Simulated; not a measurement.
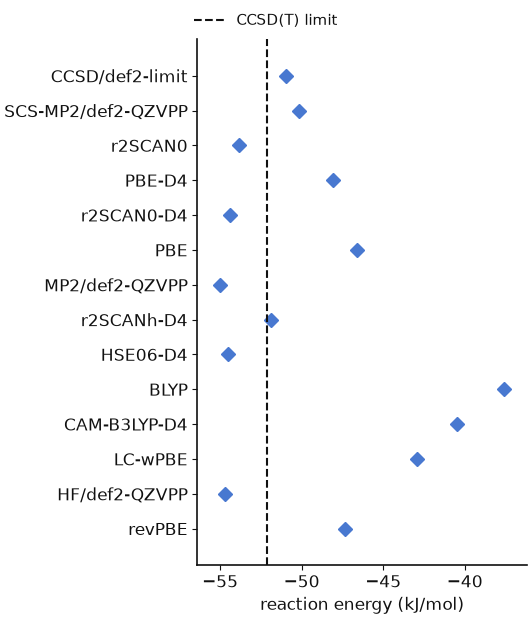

Electronic reaction energy of HfH₄O₄ ([OH][Hf]([OH])([OH])[OH]) + HBr (Br) → HfH₃O₃Br ([OH][Hf]([OH])([OH])[Br]) + H₂O (O) (SMILES in brackets) at several levels (functionals in def2-TZVPP unless a basis is named), isolated molecules at PBE0-D4 triple-zeta geometries, minima by their frequencies, no zero-point or thermal terms. The line is frozen-core CCSD(T) at the basis limit (MP2 extrapolated from triple and quadruple zeta, plus CCSD(T) less MP2 in a smaller set). No dispersion term is added to r2SCAN0, PBE, BLYP, LC-wPBE and revPBE. The distance of SCS-MP2/def2-QZVPP and MP2/def2-QZVPP to the limit includes basis error. Core potentials past Kr.

Q: What do zero-point energy and temperature add?

A: Zero-point change 12.9 kJ/mol; at 298.15 K and 1 bar the CCSD(T) limit plus thermal terms gives an enthalpy of reaction of −40.9 and a free energy of −33.9 kJ/mol (harmonic PBE0-D4 modes, ideal gas).

Q: Which level comes closest to the line (CCSD(T) limit), and which misses most?

A: Closest r2SCANh-D4 (−51.9 kJ/mol), against −52.1 kJ/mol; farthest BLYP (−37.6 kJ/mol).

Note: no scalar relativity up to krypton; outer-core shells are correlated without core-valence functions, which makes the correlated values less sure; spin-orbit coupling is left out, and with Hf it can shift these values.
